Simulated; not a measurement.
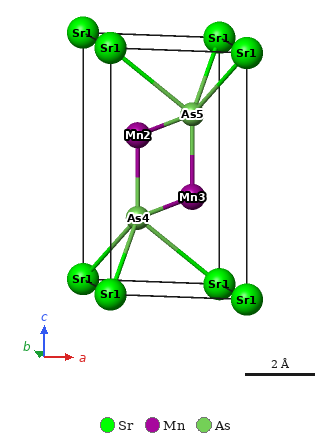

The input geometry (ball-and-stick view of the cell of the calculation, seen slightly off an axis; atoms are numbered from 1 in the order of the input). Near neighbours in the crystal (not all of them lie inside the picture): Sr has 6 As at 3.16 Å; Mn has 4 As at 2.44 to 2.58 Å; As has 4 Mn at 2.44 to 2.58 Å and 3 Sr at 3.16 Å.

## SrMn₂As₂: single-point calculation (part 1 of 2)

SrMn₂As₂ (5 atoms in the cell), computed with DFT PBE, spin-orbit coupling, plane waves, PAW.

Figures and captions count atoms from 1; the log counts them from 0 in places.

### The input
```yaml
crystal:
  lattice:
    - [4.2282485834, 0.0, 0.0]
    - [-2.1141242917, 3.6617706867, 0.0]
    - [0.0, 0.0, 7.2715599739]
  atoms:
    - { symbol: Sr, position: [0.0, 0.0, 1.0949e-06] }
    - { symbol: Mn, position: [0.3333333333, 0.6666666667, 0.6111495251], spin: 3.5, spin_axis: [1.0, 0.0, 0.0] }
    - { symbol: Mn, position: [0.6666666667, 0.3333333333, 0.3888500401], spin: 3.5, spin_axis: [-1.0, 0.0, 0.0] }
    - { symbol: As, position: [0.3333333333, 0.6666666667, 0.2758480907] }
    - { symbol: As, position: [0.6666666667, 0.3333333333, 0.7241512492] }
basis:
  ecutwfc: 420
  ecutrho_ratio: 4
kpoints:
  mp_grid: { grid: [12, 12, 6] }
hamiltonian:
  xc: pbe
scf:
  occupations: { method: gaussian, width: 0.05 }
  convergence: { dr2_threshold: 1.0e-10 }
output:
  forces: true
  stress: true
  eigenvalues: true
  populations: true
  hubbard: { sites: [{ species: Mn, l: d }] }
magnetization:
  noncollinear: true
  spin_orbit: true
```

Hardware: 4 threads of Arm Neoverse V2, 24 GiB of memory available, shared host.

Command:
```bash
dft run input.yaml --threads 4 --pin off --max-ram 10240MiB --backend cpu --events-out ev --progress --plain --runs-dir out
```

### The program's output
```
Warning: the atoms were moved onto the symmetric positions of the space group found under crystal.symmetry.tolerance 1.0e-5 (fractional; no operation is sought that the atoms, as they stand in a round, miss by more than twice it, and no atom is moved by as much as it), and the run uses the moved positions. Before a round's move an operation carried an atom to 1.59e-5 Å from where it should land, the largest such distance. Atom 0 (counting from 0) moved farthest, by 7.96e-6 Å; the longest move in fractions of the cell, of whichever atom, is 0.10 of the tolerance, in 1 round. To run the atoms as typed, lower crystal.symmetry.tolerance until the operations that they miss are no longer found, or set crystal.symmetry.detect: false (a key that needs symmetry detection or time reversal refuses this as the deck is read). The positions used, in the order of the run's atom list: position: [0.0, 0.0, -3.7843314500954e-18]; position: [0.3333333333499999, 0.6666666667, 0.6111497425]; position: [0.66666666665, 0.3333333333, 0.3888502575]; position: [0.3333333333499999, 0.6666666667, 0.27584842075]; position: [0.66666666665, 0.3333333333, 0.72415157925];
Engine: dft, aarch64-unknown-linux-gnu
Pseudopotentials: kind: paw_fr
Pseudopotential: Sr, paw_fr, valence charge 10, recommended cutoff 420 eV (normal), Sr.paw#standard-fr
Pseudopotential: Mn, paw_fr, valence charge 15, recommended cutoff 420 eV (normal), Mn.paw#standard-fr
Pseudopotential: As, paw_fr, valence charge 15, recommended cutoff 420 eV (normal), As.paw#standard-fr
Functional definition: PBE
  parameter kappa = 0.804
  parameter beta = 0.06672455060314922
  exchange = pbe_x(kappa = kappa, mu = beta*pi^2/3)
  correlation = pbe_c(beta = beta)
Crystal: 5 atoms, lattice volume = 112.585 Å³
Basis set: ecut = 420 eV, 2215 PW (Γ), exchange–correlation on 60×60×100 points (8 copies of the dense FFT grid, shifted against one another)
Bands: 84, of which v1, the nominal top of the filled ones, is band 70 counted from 1 (69 counted from 0)
Symmetry: 2 space group operations + 2 with time reversal
Magnetic group: BNS 12.60 (UNI 67), of the structure as read, at distance tolerance 4.8e-5 Å
k-points: 468 of 864
Projection manifold: j_resolved (fully-relativistic pseudo-atomic orbitals)
Non-local potential: Sr, projectors of the file, l = 0: 3, l = 1: 4, l = 2: 4
Non-local potential: Mn, projectors of the file, l = 0: 3, l = 1: 4, l = 2: 6, l = 3: 2
Non-local potential: As, projectors of the file, l = 0: 2, l = 1: 4, l = 2: 6, l = 3: 2
PAW form: soft (Blöchl's): semilocal exchange-correlation on the pseudo side does not see the compensation charge
PAW one-centre angular grid: Sr, 110 points (default); XC on 64 Gauss nodes
PAW one-centre angular grid: Mn, 590 points (default); XC on 64 Gauss nodes
PAW one-centre angular grid: As, 590 points (default); XC on 64 Gauss nodes
Initial density: superposition of atomic densities (chi_scale 0.1, normalization cell, long waves kept (reshape's long-wave potential 0.09 eV rms))
Starting moments: Σ|m| = 7 μB on 2 of 5 sites
Initial wavefunctions: pseudopotential atomic-orbital guess
Functional: x = pbe(κ = 0.804, μ = 0.2195149727645171), c = pbe(β = 0.06672455060314922)
SCF iter   1: F=—  HF=-21059.270947 eV  |F-HF|=—  |Δ(HF+E_count)|=         —  Δρ=8.90e-2  dr2=9.86e0  dr2_m=1.30e-1  ethr=3.10e-3  |M|=1.15e-15 ∫|m|=6.95e0 μB  |m|>n=0.0e0 m-floor=0.0e0 τ_xc=1.8e-15 mc-row=0.0e0 uncertified=8  β_m=1.00  ⟨swp⟩=9.1  Hψ=198228  notcnv=0  defer=47
preconditioner: auto → Kerker (q_TF=auto, 2.521 Å⁻¹)  [metal: Δε(μ)=0.010 eV  Ē_g=7.920 eV  σ=0.050 eV  W_gap=0.11  n_scr=34 (ndim 8)  ℏωp=19.8 eV  f_vac=0.000  D(μ)=3.32/eV (n_scr^D=22)]
spin=Noncollinear: Kerker preconditioning applied to the charge; magnetization (m_x, m_y, m_z) channels mix plain (no charge-response kernel on spin).
SCF iter   2: F=—  HF=-21058.617154 eV  |F-HF|=—  |Δ(HF+E_count)|=   6.54e-1  Δρ=3.17e-2  dr2=2.31e0  dr2_m=2.59e-1  ethr=3.10e-3  |M|=1.37e-15 ∫|m|=7.71e0 μB  |m|>n=0.0e0 m-floor=0.0e0 τ_xc=5.2e-3 mc-row=0.0e0  β_m=1.00  ⟨swp⟩=3.0  Hψ=83890  notcnv=0  defer=2620
SCF iter   3: F=—  HF=-21058.363677 eV  |F-HF|=—  |Δ(HF+E_count)|=   2.53e-1  Δρ=2.13e-2  dr2=1.29e0  dr2_m=2.54e-2  ethr=3.10e-3  |M|=3.99e-16 ∫|m|=7.96e0 μB  |m|>n=0.0e0 m-floor=0.0e0 τ_xc=7.3e-3 mc-row=0.0e0  β_m=1.00  ⟨swp⟩=2.0  Hψ=41446  notcnv=0  defer=2658
SCF iter   4: F=—  HF=-21058.116250 eV  |F-HF|=—  |Δ(HF+E_count)|=   2.47e-1  Δρ=1.05e-2  dr2=1.60e-1  dr2_m=1.28e-2  ethr=1.84e-3  |M|=9.99e-16 ∫|m|=8.08e0 μB  |m|>n=0.0e0 m-floor=0.0e0 τ_xc=7.3e-3 mc-row=0.0e0  β_m=1.00  ⟨swp⟩=3.1  Hψ=60054  notcnv=0  defer=2822
SCF iter   5: F=—  HF=-21058.136992 eV  |F-HF|=—  |Δ(HF+E_count)|=   2.07e-2  Δρ=9.24e-3  dr2=1.53e-1  dr2_m=1.44e-3  ethr=2.29e-4  |M|=1.40e-16 ∫|m|=8.17e0 μB  |m|>n=0.0e0 m-floor=0.0e0 τ_xc=7.5e-3 mc-row=0.0e0  β_m=1.00  ⟨swp⟩=3.3  Hψ=89224  notcnv=0  defer=2916
SCF iter   6: F=—  HF=-21058.159991 eV  |F-HF|=—  |Δ(HF+E_count)|=   2.30e-2  Δρ=4.30e-3  dr2=2.05e-2  dr2_m=3.45e-4  ethr=2.19e-4  |M|=6.10e-16 ∫|m|=8.16e0 μB  |m|>n=0.0e0 m-floor=0.0e0 τ_xc=7.4e-3 mc-row=0.0e0  β_m=0.30  ⟨swp⟩=2.1  Hψ=53634  notcnv=0  defer=2918
SCF iter   7: F=—  HF=-21058.181092 eV  |F-HF|=—  |Δ(HF+E_count)|=   2.11e-2  Δρ=4.97e-3  dr2=3.22e-2  dr2_m=1.95e-4  ethr=2.93e-5  |M|=1.39e-15 ∫|m|=8.14e0 μB  |m|>n=0.0e0 m-floor=0.0e0 τ_xc=7.1e-3 mc-row=0.0e0  β_m=0.30  ⟨swp⟩=2.2  Hψ=72481  notcnv=0  defer=2918
Mixer restart at iter 7: flushing history
spin-set hold released at iteration 7 (site moments contracting): the magnetisation degrees of freedom join the quasi-Newton model from the next iteration; the mixer history was flushed
SCF iter   8: F=—  HF=-21058.189056 eV  |F-HF|=—  |Δ(HF+E_count)|=   7.96e-3  Δρ=1.63e-3  dr2=2.74e-3  dr2_m=1.22e-4  ethr=2.93e-5  |M|=7.34e-16 ∫|m|=8.17e0 μB  |m|>n=0.0e0 m-floor=0.0e0 τ_xc=6.9e-3 mc-row=0.0e0  β_m=0.46  ⟨swp⟩=2.0  Hψ=49135  notcnv=0  defer=2918
SCF iter   9: F=—  HF=-21058.198729 eV  |F-HF|=—  |Δ(HF+E_count)|=   9.67e-3  Δρ=1.56e-3  dr2=2.81e-3  dr2_m=5.11e-4  ethr=3.91e-6  |M|=2.41e-17 ∫|m|=8.18e0 μB  |m|>n=0.0e0 m-floor=0.0e0 τ_xc=6.7e-3 mc-row=0.0e0  β_m=0.53  ⟨swp⟩=2.9  Hψ=72159  notcnv=0  defer=2918
SCF iter  10: F=—  HF=-21058.200719 eV  |F-HF|=—  |Δ(HF+E_count)|=   1.99e-3  Δρ=1.09e-3  dr2=9.02e-4  dr2_m=3.07e-4  ethr=3.91e-6  |M|=8.26e-16 ∫|m|=8.21e0 μB  |m|>n=0.0e0 m-floor=0.0e0 τ_xc=6.6e-3 mc-row=0.0e0  β_m=0.77  ⟨swp⟩=2.0  Hψ=60856  notcnv=0  defer=2918
SCF iter  11: F=—  HF=-21058.200845 eV  |F-HF|=—  |Δ(HF+E_count)|=   1.26e-4  Δρ=2.11e-4  dr2=2.01e-4  dr2_m=7.23e-6  ethr=1.29e-6  |M|=1.93e-15 ∫|m|=8.21e0 μB  |m|>n=0.0e0 m-floor=0.0e0 τ_xc=6.7e-3 mc-row=0.0e0  β_m=0.72  ⟨swp⟩=2.0  Hψ=45025  notcnv=0  defer=2918
SCF iter  12: F=—  HF=-21058.200848 eV  |F-HF|=—  |Δ(HF+E_count)|=   3.68e-6  Δρ=1.01e-4  dr2=6.15e-5  dr2_m=8.03e-7  ethr=2.87e-7  |M|=1.35e-15 ∫|m|=8.21e0 μB  |m|>n=0.0e0 m-floor=0.0e0 τ_xc=6.7e-3 mc-row=0.0e0  β_m=0.76  ⟨swp⟩=2.0  Hψ=59156  notcnv=0  defer=2918
SCF iter  13: F=—  HF=-21058.200846 eV  |F-HF|=—  |Δ(HF+E_count)|=   2.01e-6  Δρ=3.87e-5  dr2=6.35e-6  dr2_m=1.78e-7  ethr=8.78e-8  |M|=3.52e-15 ∫|m|=8.21e0 μB  |m|>n=0.0e0 m-floor=0.0e0 τ_xc=6.7e-3 mc-row=0.0e0  β_m=0.88  ⟨swp⟩=2.0  Hψ=46680  notcnv=0  defer=2918
SCF iter  14: F=—  HF=-21058.200597 eV  |F-HF|=—  |Δ(HF+E_count)|=   2.49e-4  Δρ=4.39e-5  dr2=2.12e-6  dr2_m=4.24e-9  ethr=9.08e-9  |M|=8.81e-16 ∫|m|=8.21e0 μB  |m|>n=0.0e0 m-floor=0.0e0 τ_xc=6.7e-3 mc-row=0.0e0  β_m=0.94  ⟨swp⟩=2.0  Hψ=48938  notcnv=0  defer=2918
SCF iter  15: F=—  HF=-21058.200597 eV  |F-HF|=—  |Δ(HF+E_count)|=   1.55e-7  Δρ=5.12e-6  dr2=4.75e-8  dr2_m=8.98e-10  ethr=3.03e-9  |M|=1.55e-15 ∫|m|=8.21e0 μB  |m|>n=0.0e0 m-floor=0.0e0 τ_xc=6.7e-3 mc-row=0.0e0  β_m=0.97  ⟨swp⟩=2.0  Hψ=46049  notcnv=0  defer=2918
SCF iter  16: F=—  HF=-21058.200597 eV  |F-HF|=—  |Δ(HF+E_count)|=   9.98e-9  Δρ=5.61e-6  dr2=4.33e-8  dr2_m=2.58e-10  ethr=6.79e-11  |M|=6.01e-16 ∫|m|=8.21e0 μB  |m|>n=0.0e0 m-floor=0.0e0 τ_xc=6.7e-3 mc-row=0.0e0  β_m=0.99  ⟨swp⟩=2.2  Hψ=52975  notcnv=0  defer=2918
SCF iter  17: F=—  HF=-21058.200597 eV  |F-HF|=—  |Δ(HF+E_count)|=   3.32e-9  Δρ=1.35e-6  dr2=2.05e-9  dr2_m=6.99e-11  ethr=6.18e-11  |M|=7.54e-17 ∫|m|=8.21e0 μB  |m|>n=0.0e0 m-floor=0.0e0 τ_xc=6.7e-3 mc-row=0.0e0  β_m=0.90  ⟨swp⟩=2.0  Hψ=46428  notcnv=0  defer=2918
SCF iter  18: F=—  HF=-21058.200597 eV  |F-HF|=—  |Δ(HF+E_count)|=  8.00e-11  Δρ=4.41e-7  dr2=3.02e-10  dr2_m=3.37e-12  ethr=2.93e-12  |M|=1.64e-16 ∫|m|=8.21e0 μB  |m|>n=0.0e0 m-floor=0.0e0 τ_xc=6.7e-3 mc-row=0.0e0  β_m=0.95  ⟨swp⟩=2.0  Hψ=63540  notcnv=0  defer=2918
SCF iter  19: F=-21058.200597 eV  HF=-21058.200597 eV  |F-HF|=1.46e-11  |Δ(HF+E_count)|=  2.91e-11  Δρ=1.49e-7  dr2=2.24e-11  dr2_m=4.66e-12  ethr=1.00e-12  |M|=4.19e-16 ∫|m|=8.21e0 μB  |m|>n=0.0e0 m-floor=0.0e0 τ_xc=6.7e-3 mc-row=0.0e0  ⟨swp⟩=12.7  Hψ=170957  notcnv=0
SCF 1 converged in 19 iterations: F = -21058.200597 eV  dr2 = 2.24e-11
  greatest PAW one-centre occupation: 1.000 electrons in one spin orbital (limit 2), on the Mn atom at site 2 (counted from 0), in its partial waves of l = 1
```

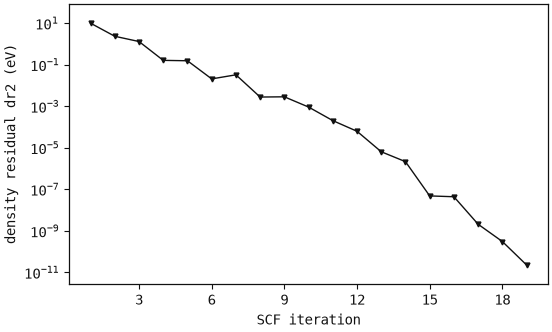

Convergence of the self-consistent field: density residual dr2 against the SCF iteration. The residual falls almost steadily, with no more than small rises.

```
SCF converged after 19 iterations
Magnetization: |M| = 0.0000 μB,  M = (+0.0000, -0.0000, -0.0000) μB
Absolute magnetization: 8.2177 μB (∫|m|, with the PAW one-centre terms)
  site 0: m = (+0.0000, +0.0000, +0.0000) μB, |m| = 0.0000 μB  (R = 1.30 Å)
  site 1: m = (+3.5563, -0.0000, -0.0000) μB, |m| = 3.5563 μB  (R = 1.01 Å)
  site 2: m = (-3.5563, -0.0000, -0.0000) μB, |m| = 3.5563 μB  (R = 1.01 Å)
  site 3: m = (+0.0065, +0.0000, -0.0000) μB, |m| = 0.0065 μB  (R = 1.01 Å)
  site 4: m = (-0.0065, +0.0000, -0.0000) μB, |m| = 0.0065 μB  (R = 1.01 Å)
Free energy (F): -21058.200597 eV
Harris-Foulkes:  -21058.200597 eV  (|F-HF|=1.46e-11)
Internal energy: -21058.199557 eV  (E = F + TS)
E sigma→0 (E₀):  -21058.200077 eV
Entropy (-TS):   -0.001040 eV (-0.208 meV/atom)
Fermi energy:    10.358332 eV
--- Per-component energies (eV) ---
  E_band       = -1155.746237
  E_kinetic    = 1056.276918
  E_local      = -10031.903205  (includes V_loc(G=0)·N_el)
  E_nonlocal   = -642.199608
  E_hartree    = 4629.773402
  E_xc         = -556.904246
  E_vxc        = -608.673569  (∫ρ·V_xc dr)
  E_paw        = -8976.155577  (= ΣΔE_a)
  E_vpaw       = -188.794025  (= ΣTr[D̂ρ^β])
  E_aug_tail   = -0.000006  (compensation charges beyond the density's cutoff)
  E_ewald      = -6537.087235
  E_smearing   = -0.001040  (= −TS)
  E_closure    = 0.000000  (closes the sum)
  Σ components = -21058.200597   (vs F -21058.200597, Δ=0.00e0)
```

The PBE single point with spin-orbit coupling behind this (5 atoms in its input) took 10 min of wall time on 4 threads of Arm Neoverse V2. The machine was shared, and the program was a development build.
